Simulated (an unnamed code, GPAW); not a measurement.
# Screening of a field by 1T-CaCl2 bilayer, AA, part 2 of 3

Wanted: the out-of-plane polarisability of 1T-CaCl2 bilayer, AA.

GPAW 26.7.0 and the unnamed code; unnamed-code plane waves; layer without images along its normal, relaxation of atoms and in-plane cell, with D3(BJ) dispersion (the session's first sound run).

So far. Step 2 (Relaxing the atoms): The relaxation lowered the energy of the cell by 0.414 eV.

## (3) The slab's potential

The work function is the vacuum plateau of the electrostatic potential less the Fermi level; a dipole layer lets the two faces have plateaus of their own.

This step: GPAW, PAW setups; slab in vacuum (GPAW 26.7.0).

The cell differs from the one that the last finished run ended in (c 42.989 → 22.595 Å).

Input file run.py:

```python
import json
import numpy as np
from ase import Atoms
from gpaw import GPAW, PW

slab = Atoms(
    ['Cl', 'Ca', 'Cl', 'Cl', 'Ca', 'Cl'],
    positions=[
        [2.03656, 1.17581, 7.00000],
        [0.00000, -0.00000, 8.41629],
        [0.00000, 2.35162, 9.82508],
        [2.03656, 1.17581, 12.76957],
        [-0.00000, -0.00000, 14.17836],
        [0.00000, 2.35162, 15.59466]],
    cell=[[4.07312, 0.0, 0.0], [-2.03656, 3.52742, 0.0], [0.0, 0.0, 22.5947]],
    pbc=[True, True, False])

slab.calc = GPAW(mode=PW(400), xc='PBE', kpts={'size': (9, 9, 1), 'gamma': True},
                 occupations={'name': 'fermi-dirac', 'width': 0.05}, nbands='140%',
                 convergence={'density': 1e-05}, maxiter=200,
                 poissonsolver={'dipolelayer': 'xy'},
                 symmetry={'tolerance': 1e-3}, txt='slab.txt')
result = {}
energy = slab.get_potential_energy()
fermi = slab.calc.get_fermi_level()
v = slab.calc.get_electrostatic_potential().mean((0, 1)) - fermi
n = slab.calc.get_pseudo_density().mean((0, 1))
L = slab.cell[2, 2]
z = np.arange(len(v)) * L / len(v)
low, high = slab.positions[:, 2].min(), slab.positions[:, 2].max()
below, above = np.interp([low - 4.8, high + 4.8], z, v)
slopes = [np.interp(x, z, np.gradient(v, z)) for x in (low - 4.8, high + 4.8)]
eps = np.array([[slab.calc.get_eigenvalues(k, s) for k in range(len(slab.calc.get_ibz_k_points()))]
                for s in range(slab.calc.get_number_of_spins())]) - fermi
top, bottom = eps[eps < 0].max(), eps[eps > 0].min()
dipole = slab.get_dipole_moment()[2]
print(f'energy {energy:.4f} eV, Fermi level {fermi:.4f} eV, dipole {dipole:.5f} e A')
print(f'potential 4.8 A off the faces, from the Fermi level: lower {below:.4f} eV, upper {above:.4f} eV')
print(f'slope of the potential there: lower {slopes[0]:.5f}, upper {slopes[1]:.5f} eV/A')
print(f'nearest levels on the mesh: {top:.4f} and {bottom:.4f} eV')
print('magnetic moment', round(slab.get_magnetic_moment(), 3))
result.update(energy=energy, fermi=fermi, dipole=dipole, below=below, above=above, slopes=slopes, edges=[top, bottom],
              z=z.tolist(), v=v.tolist(), n=n.tolist(), positions=slab.positions.tolist(),
              forces=slab.get_forces(apply_constraint=False).tolist(), moments=slab.get_magnetic_moments().tolist())
json.dump(result, open('result.json', 'w'))
```

The run is started by

```
$ OMP_NUM_THREADS=1 OPENBLAS_NUM_THREADS=1 python run.py
```

What it wrote:

```text
energy -25.4726 eV, Fermi level -1.0829 eV, dipole -0.00095 e A
potential 4.8 A off the faces, from the Fermi level: lower 5.4010 eV, upper 5.4137 eV
slope of the potential there: lower -0.00004, upper 0.00004 eV/A
nearest levels on the mesh: -2.6340 and 2.9080 eV
magnetic moment 0.0
```

Numbers from this step:

| Item | Value |
| --- | --- |
| dipole along the normal | -9.47e-4 e·Å |
| levels nearest the Fermi level on the mesh | -2.634, 2.908 eV from the Fermi level |
| upper work function | 5.414 eV |
| lower work function | 5.401 eV |
| upper ionisation energy | 8.048 eV |

The electrostatic potential energy of an electron (without an applied field's), less the Fermi level, planar mean oscillates, so the rows of the table below give means over windows of 1 Å about each position, cut where the curve ends. Its maxima inside the range that stand out by 2 % of the span (Å: eV): 7.6: -3.20, 9.1: -3.26, 11.3: 4.89, 13.4: -3.26, 15.0: -3.19. Its minima: 7.0: -10.5, 8.4: -9.82, 9.8: -10.6, 12.8: -10.6, 14.2: -9.81, 15.6: -10.5.

Table of electrostatic potential energy of an electron (without an applied field's), less the Fermi level, planar mean by z; means over each step:

```tsv
z (Å)	electrostatic potential energy of an electron (without an applied field's), less the Fermi level, planar mean (eV)
0	5.40
1	5.40
2	5.40
3	5.40
4	5.40
5	5.34
6	3.59
7	-6.81
8	-6.16
9	-5.47
10	-5.83
11	4.21
12	1.66
13	-6.98
14	-7.33
15	-5.39
16	-3.16
17	4.94
18	5.40
19	5.41
20	5.41
21	5.41
22	5.41
```

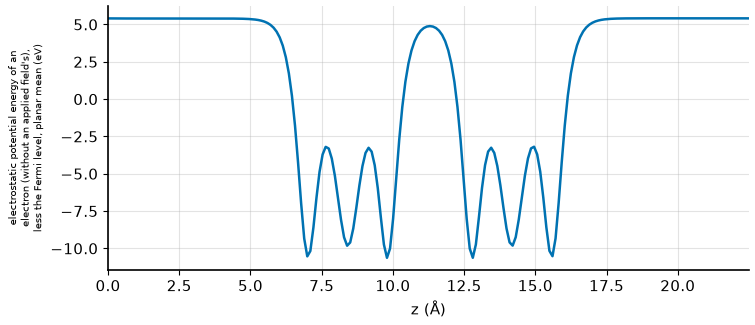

Electrostatic potential energy of an electron (without an applied field's), less the Fermi level, planar mean, plotted against z.

The pseudo valence density, planar mean oscillates, so the rows of the table below give means over windows of 1.08 Å about each position, cut where the curve ends. Its maxima inside the range that stand out by 2 % of the span (Å: e/Å³): 7.3: 0.362, 8.4: 0.680, 9.5: 0.360, 13.1: 0.360, 14.2: 0.680, 15.3: 0.362. Its minima: 7.7: 0.310, 9.0: 0.320, 11.4: 0.0317, 13.6: 0.320, 14.8: 0.310.

The pseudo valence density, planar mean by z; means over each step:

```tsv
z (Å)	pseudo valence density, planar mean (e/Å³)
2.70	2.2e-6
3.78	7.6e-5
4.86	0.00277
5.94	0.0885
7.02	0.327
8.10	0.482
9.18	0.372
10.26	0.251
11.34	0.0531
12.42	0.270
13.50	0.391
14.58	0.463
15.66	0.318
16.74	0.0715
17.82	0.00212
18.90	5.9e-5
```

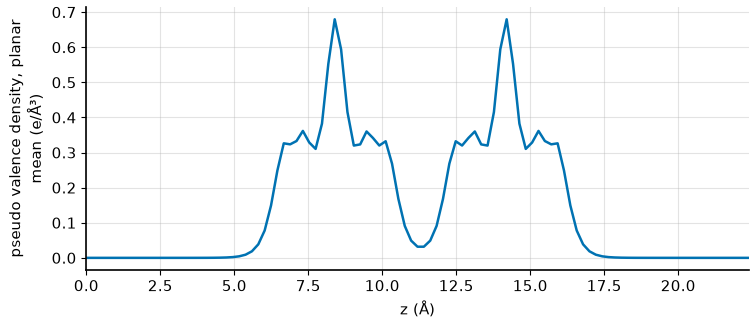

Pseudo valence density, planar mean, plotted against z.

Force by atom:

```tsv
atom	x (eV/Å)	y (eV/Å)	z (eV/Å)	size
Cl1	0.0000	0.0000	-0.0815	0.0815
Ca2	0.0000	0.0000	-0.0480	0.0480
Cl3	0.0000	0.0000	0.0050	0.0050
Cl4	0.0000	0.0000	-0.0050	0.0050
Ca5	0.0000	0.0000	0.0480	0.0480
Cl6	0.0000	0.0000	0.0815	0.0815
```

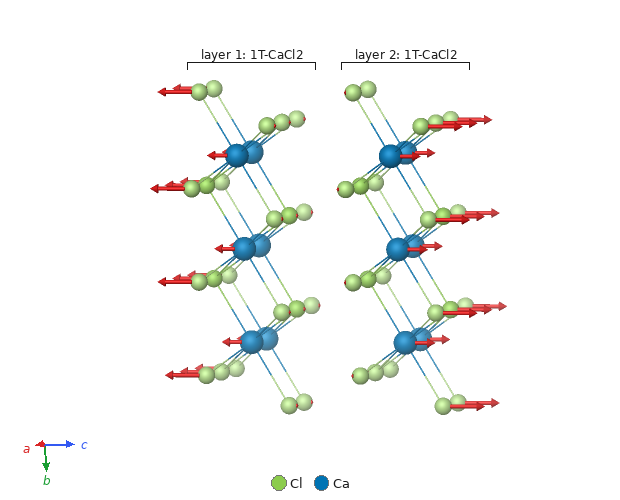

Force as arrows, the longest 0.0815 eV/Å. 1×2×1 cells are drawn. Some periodic images of atoms are drawn too.

The layer is gapped, so the Fermi level lies somewhere inside the gap, set by smearing and numerics, and these work functions are no property of the material; the band edges below the vacuum level are. The potential is flat to 3.6e-5 eV/Å where it is read, so the vacuum is wide enough. The geometry is the other program's minimum (found with a dispersion term); here the largest force on a free atom is 0.082 eV/Å.

## (4) Field on

A uniform field along the normal polarises the slab; the atoms stay fixed, so this is the electronic response alone.

run.py, as its differences from that of step 3:

```diff
@@ -4,2 +4,3 @@
 from gpaw import GPAW, PW
+from gpaw.external import ConstantElectricField
 
@@ -21,2 +22,3 @@
                  poissonsolver={'dipolelayer': 'xy'},
+                 external=ConstantElectricField(-0.2, [0, 0, 1]),
                  symmetry={'tolerance': 1e-3}, txt='slab.txt')
```

What it wrote:

```text
energy -25.4840 eV, Fermi level -1.3505 eV, dipole -0.11340 e A
potential 4.8 A off the faces, from the Fermi level: lower 4.9615 eV, upper 6.3897 eV
slope of the potential there: lower -0.00003, upper 0.00004 eV/A
nearest levels on the mesh: -2.2682 and 3.0175 eV
magnetic moment 0.0
```

Numbers from this step:

```yaml
dipole_along_the_normal: -0.1134 e·Å
levels_nearest_the_fermi_level_on_the_mesh: -2.268, 3.018 eV from the Fermi level
potential_below_the_slab_the_applied_field_s_own_ramp_left_out: 4.962 eV from the Fermi level
potential_above_the_slab_the_applied_field_s_own_ramp_left_out: 6.390 eV from the Fermi level
```

The electrostatic potential energy of an electron (without an applied field's), less the Fermi level, planar mean oscillates, so the rows of the table below give means over windows of 2.5 Å about each position, cut where the curve ends. Its maxima inside the range that stand out by 2 % of the span (Å: eV): 7.6: -3.38, 9.1: -3.24, 11.3: 5.16, 13.4: -2.74, 15.0: -2.47, 22.2: 6.39. Its minima: 7.0: -10.8, 8.4: -9.90, 9.8: -10.5, 12.8: -10.2, 14.2: -9.19, 15.6: -9.70.

Table of electrostatic potential energy of an electron (without an applied field's), less the Fermi level, planar mean by z; means over each step:

```tsv
z (Å)	electrostatic potential energy of an electron (without an applied field's), less the Fermi level, planar mean (eV)
0.0	5.07
2.5	4.96
5.0	4.65
7.5	-6.11
10.0	-2.36
12.5	-1.68
15.0	-5.48
17.5	5.93
20.0	6.39
```

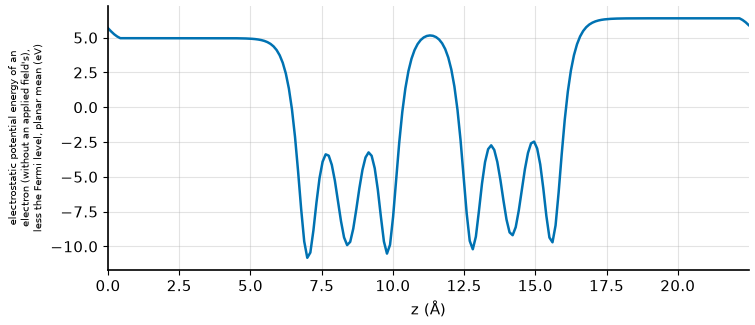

Electrostatic potential energy of an electron (without an applied field's), less the Fermi level, planar mean, plotted against z.

Force by atom:

```tsv
atom	x (eV/Å)	y (eV/Å)	z (eV/Å)	size
Cl1	0.000	0.000	-0.020	0.020
Ca2	0.000	0.000	-0.175	0.175
Cl3	0.000	0.000	0.069	0.069
Cl4	0.000	0.000	0.058	0.058
Ca5	0.000	0.000	-0.079	0.079
Cl6	0.000	0.000	0.146	0.146
```

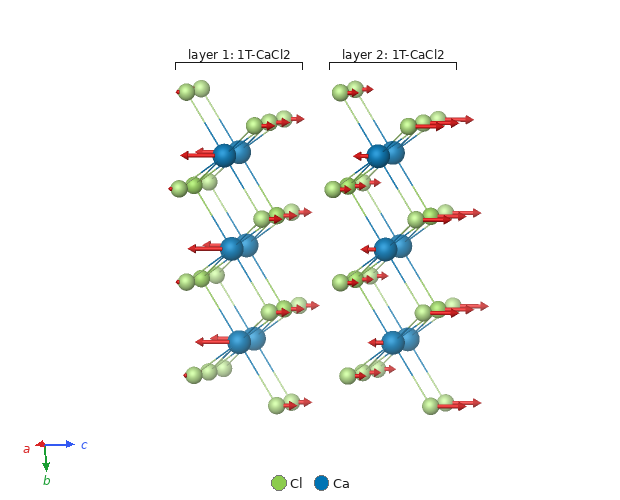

Force as arrows, the longest 0.175 eV/Å. 1×2×1 cells are drawn. Some periodic images of atoms are drawn too.

The dipole is now -0.113 e Å, against -9.5e-4 in the run without a field.

## (5) In a field

run.py, as its differences from that of step 4:

```diff
@@ -22,3 +22,3 @@
                  poissonsolver={'dipolelayer': 'xy'},
-                 external=ConstantElectricField(-0.2, [0, 0, 1]),
+                 external=ConstantElectricField(-0.1, [0, 0, 1]),
                  symmetry={'tolerance': 1e-3}, txt='slab.txt')
```

What it wrote:

```text
energy -25.4754 eV, Fermi level -1.3558 eV, dipole -0.05670 e A
potential 4.8 A off the faces, from the Fermi level: lower 5.3234 eV, upper 6.0374 eV
slope of the potential there: lower -0.00003, upper 0.00004 eV/A
nearest levels on the mesh: -2.3333 and 3.1234 eV
magnetic moment 0.0
```

Numbers from this step:

```
dipole along the normal                                         : -0.05670 e·Å
levels nearest the Fermi level on the mesh                      : -2.333, 3.123 eV from the Fermi level
potential below the slab, the applied field's own ramp left out : 5.323 eV from the Fermi level
potential above the slab, the applied field's own ramp left out : 6.037 eV from the Fermi level
```

The electrostatic potential energy of an electron (without an applied field's), less the Fermi level, planar mean oscillates, so the rows of the table below give means over windows of 2.5 Å about each position, cut where the curve ends. Its maxima inside the range that stand out by 2 % of the span (Å: eV): 7.6: -3.15, 9.1: -3.11, 11.3: 5.16, 13.4: -2.86, 15.0: -2.69. Its minima: 7.0: -10.5, 8.4: -9.72, 9.8: -10.4, 12.8: -10.3, 14.2: -9.37, 15.6: -9.98.

The electrostatic potential energy of an electron (without an applied field's), less the Fermi level, planar mean by z; means over each step:

```tsv
z (Å)	electrostatic potential energy of an electron (without an applied field's), less the Fermi level, planar mean (eV)
0.0	5.38
2.5	5.32
5.0	5.00
7.5	-5.87
10.0	-2.29
12.5	-1.74
15.0	-5.71
17.5	5.59
20.0	6.04
```

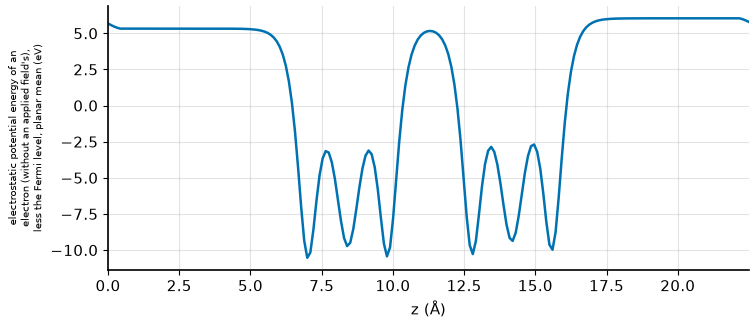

Electrostatic potential energy of an electron (without an applied field's), less the Fermi level, planar mean against z.

Force by atom:

```tsv
atom	x (eV/Å)	y (eV/Å)	z (eV/Å)	size
Cl1	0.000	0.000	-0.051	0.051
Ca2	0.000	0.000	-0.112	0.112
Cl3	0.000	0.000	0.037	0.037
Cl4	0.000	0.000	0.026	0.026
Ca5	0.000	0.000	-0.016	0.016
Cl6	0.000	0.000	0.114	0.114
```

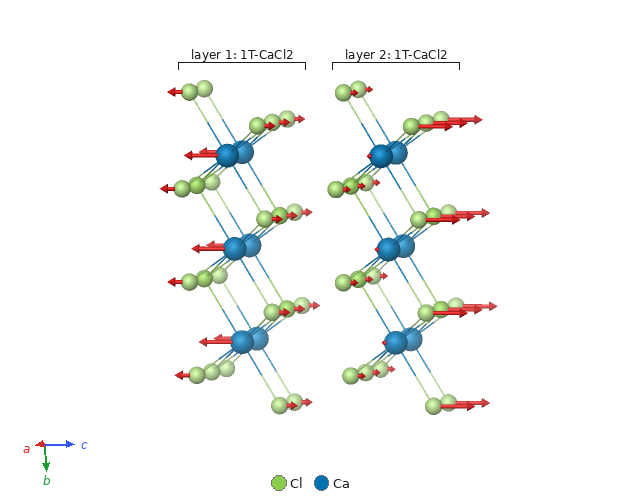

Force as arrows, the longest 0.114 eV/Å. 1×2×1 cells are drawn. Some periodic images of atoms are drawn too.

The dipole is now -0.0567 e Å, against -9.5e-4 in the run without a field.

## (6) In a field

run.py, as its differences from that of step 5:

```diff
@@ -22,3 +22,3 @@
                  poissonsolver={'dipolelayer': 'xy'},
-                 external=ConstantElectricField(-0.1, [0, 0, 1]),
+                 external=ConstantElectricField(-0.05, [0, 0, 1]),
                  symmetry={'tolerance': 1e-3}, txt='slab.txt')
```

What it wrote:

```text
energy -25.4733 eV, Fermi level -1.3667 eV, dipole -0.02835 e A
potential 4.8 A off the faces, from the Fermi level: lower 5.5126 eV, upper 5.8697 eV
slope of the potential there: lower -0.00003, upper 0.00004 eV/A
nearest levels on the mesh: -2.3429 and 3.1744 eV
magnetic moment 0.0
```

The electrostatic potential energy of an electron (without an applied field's), less the Fermi level, planar mean oscillates, so the rows of the table below give means over windows of 2 Å about each position, cut where the curve ends. Its maxima inside the range that stand out by 2 % of the span (Å: eV): 7.6: -3.02, 9.1: -3.04, 11.3: 5.18, 13.4: -2.91, 15.0: -2.80. Its minima: 7.0: -10.4, 8.4: -9.62, 9.8: -10.4, 12.8: -10.3, 14.2: -9.44, 15.6: -10.1.

Electrostatic potential energy of an electron (without an applied field's), less the Fermi level, planar mean against z; means over each step:

```tsv
z (Å)	electrostatic potential energy of an electron (without an applied field's), less the Fermi level, planar mean (eV)
0	5.55
2	5.51
4	5.51
6	1.75
8	-6.49
10	-2.81
12	0.0578
14	-5.62
16	-1.59
18	5.82
20	5.87
22	5.86
```

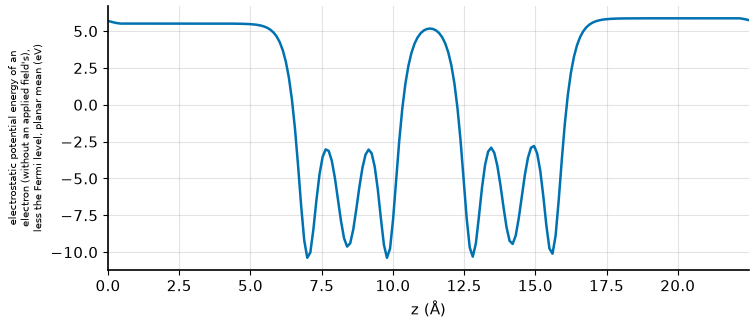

Electrostatic potential energy of an electron (without an applied field's), less the Fermi level, planar mean against z.

## (7) Field on

run.py, as its differences from that of step 6:

```diff
@@ -22,3 +22,3 @@
                  poissonsolver={'dipolelayer': 'xy'},
-                 external=ConstantElectricField(-0.05, [0, 0, 1]),
+                 external=ConstantElectricField(0.05, [0, 0, 1]),
                  symmetry={'tolerance': 1e-3}, txt='slab.txt')
```

What it wrote:

```text
energy -25.4733 eV, Fermi level -1.3661 eV, dipole 0.02834 e A
potential 4.8 A off the faces, from the Fermi level: lower 5.8690 eV, upper 5.5120 eV
slope of the potential there: lower -0.00004, upper 0.00003 eV/A
nearest levels on the mesh: -2.3435 and 3.1737 eV
magnetic moment 0.0
```

The electrostatic potential energy of an electron (without an applied field's), less the Fermi level, planar mean oscillates, so the rows of the table below give means over windows of 2 Å about each position, cut where the curve ends. Its maxima inside the range that stand out by 2 % of the span (Å: eV): 7.6: -2.80, 9.1: -2.91, 11.3: 5.17, 13.4: -3.04, 15.0: -3.02. Its minima: 7.0: -10.1, 8.4: -9.44, 9.8: -10.3, 12.8: -10.4, 14.2: -9.62, 15.6: -10.4.

The electrostatic potential energy of an electron (without an applied field's), less the Fermi level, planar mean by z; means over each step:

```tsv
z (Å)	electrostatic potential energy of an electron (without an applied field's), less the Fermi level, planar mean (eV)
0	5.84
2	5.87
4	5.86
6	2.08
8	-6.29
10	-2.74
12	0.0254
14	-5.78
16	-1.89
18	5.47
20	5.51
22	5.52
```

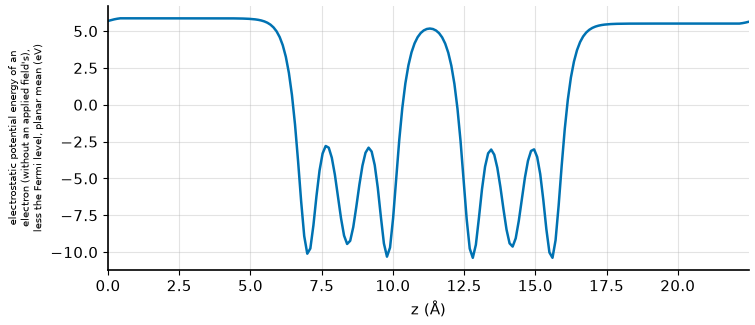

Electrostatic potential energy of an electron (without an applied field's), less the Fermi level, planar mean, plotted against z.

## (8) In a field

run.py, as its differences from that of step 7:

```diff
@@ -22,3 +22,3 @@
                  poissonsolver={'dipolelayer': 'xy'},
-                 external=ConstantElectricField(0.05, [0, 0, 1]),
+                 external=ConstantElectricField(0.1, [0, 0, 1]),
                  symmetry={'tolerance': 1e-3}, txt='slab.txt')
```

What it wrote:

```text
energy -25.4754 eV, Fermi level -1.3547 eV, dipole 0.05669 e A
potential 4.8 A off the faces, from the Fermi level: lower 6.0363 eV, upper 5.3223 eV
slope of the potential there: lower -0.00004, upper 0.00003 eV/A
nearest levels on the mesh: -2.3344 and 3.1223 eV
magnetic moment 0.0
```

The electrostatic potential energy of an electron (without an applied field's), less the Fermi level, planar mean oscillates, so the rows of the table below give means over windows of 2.5 Å about each position, cut where the curve ends. Its maxima inside the range that stand out by 2 % of the span (Å: eV): 1.4: 6.04, 7.6: -2.69, 9.1: -2.86, 11.3: 5.16, 13.4: -3.11, 15.0: -3.15. Its minima: 7.0: -9.98, 8.4: -9.37, 9.8: -10.3, 12.8: -10.4, 14.2: -9.72, 15.6: -10.5.

Electrostatic potential energy of an electron (without an applied field's), less the Fermi level, planar mean against z; means over each step:

```tsv
z (Å)	electrostatic potential energy of an electron (without an applied field's), less the Fermi level, planar mean (eV)
0.0	5.98
2.5	6.04
5.0	5.70
7.5	-5.39
10.0	-2.15
12.5	-1.86
15.0	-6.18
17.5	4.88
20.0	5.32
```

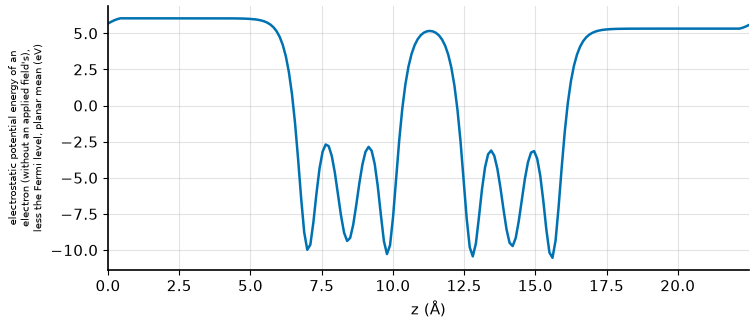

Electrostatic potential energy of an electron (without an applied field's), less the Fermi level, planar mean, plotted against z.

The dipole is now 0.0567 e Å, against -9.5e-4 in the run without a field.

(Continued in part 3 of 3.)

[Logs are printed without paths, hosts, clocks, repeated set-up lines and the standing remarks that a program may print on its own settings, such as how far it seeks lower states.]

[Hosts, paths, dates, database ids (printed as entryN), source tags and the programs' standing remarks are cut or masked in the printed files.]
